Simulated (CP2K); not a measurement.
# Core excitations of tetrachloroethylene at the C K edge

Tetrachloroethylene (C₂Cl₄) as a free molecule: its C 1s excitations, computed by linear-response time-dependent DFT in CP2K (PBE with 45 % exact exchange, aug-pc-1 basis) at a relaxed geometry; the core level is corrected by the GW2X method. Each line is drawn as a Gaussian of 0.6 eV full width. The dashed line marks the ionisation threshold.

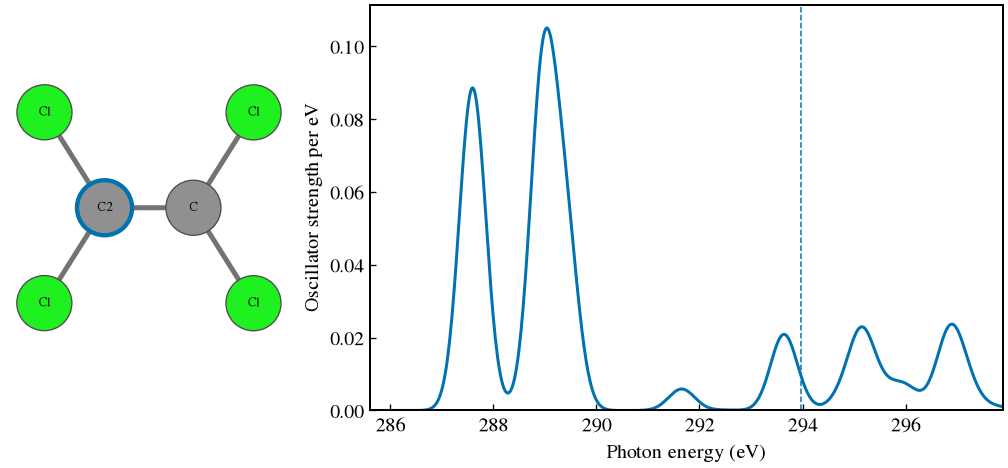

The first maximum lies at 287.6 eV, 6.4 eV below the threshold at 294.0 eV. C2 stands for two atoms with the same bonds; the curves are for one atom. C 1s lines computed in this way lie anywhere from about right to 2.5 eV too high, depending on the molecule; vibrations are left out. Above the threshold the continuum is cut into single lines by the finite basis, so their positions mean little.

Cost of the run (CP2K, core-level spectrum, PBEh(45%), all-electron, C2Cl4, 6 atoms, basis aug-pc-1): 25 s of wall time on 2 threads of Arm Neoverse V1, shared host.
